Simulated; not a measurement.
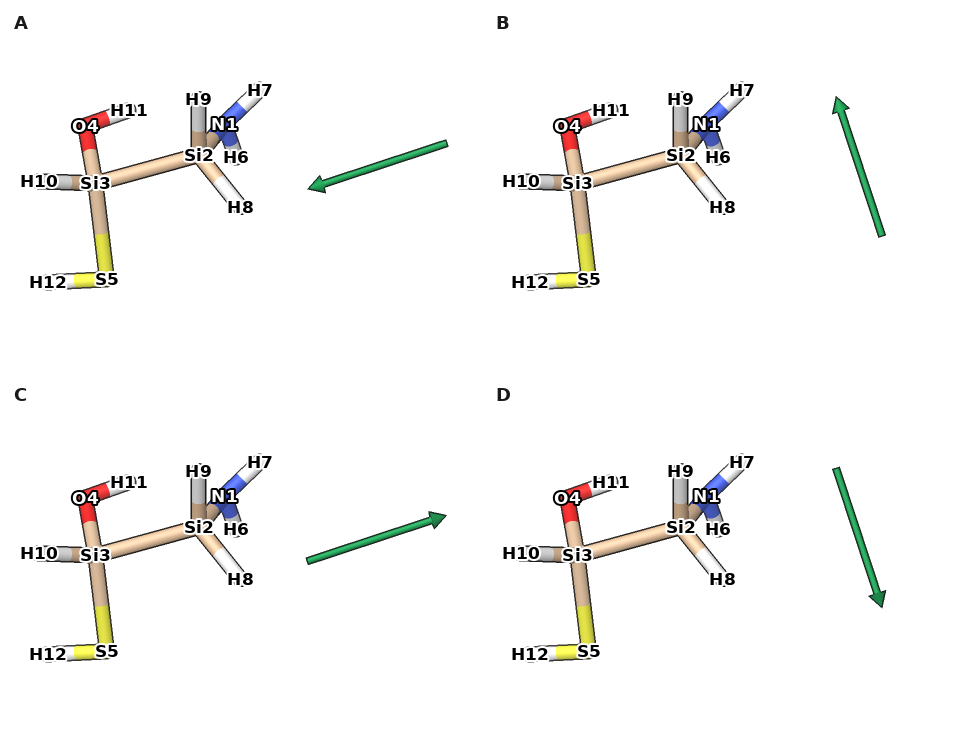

The same molecule four times, each with an arrow. Computed geometry: PBE-D4/def2-SVP optimisation. No frequency run is at hand to confirm it as a minimum. Level of theory: RKS PBE-D4/def2-SVP.

> Which arrow points along the dipole moment, from the negative to the positive end?

C. The dipole moment is 2.16 D; it points from the side of H12 to the side of H7 (the outermost atoms at the two ends).

Timing: the run behind this (12 atoms in its input) took 29 s (wall time) on 4 threads of Arm Neoverse V2. The host was shared, so the time is rough. The program was a development build.
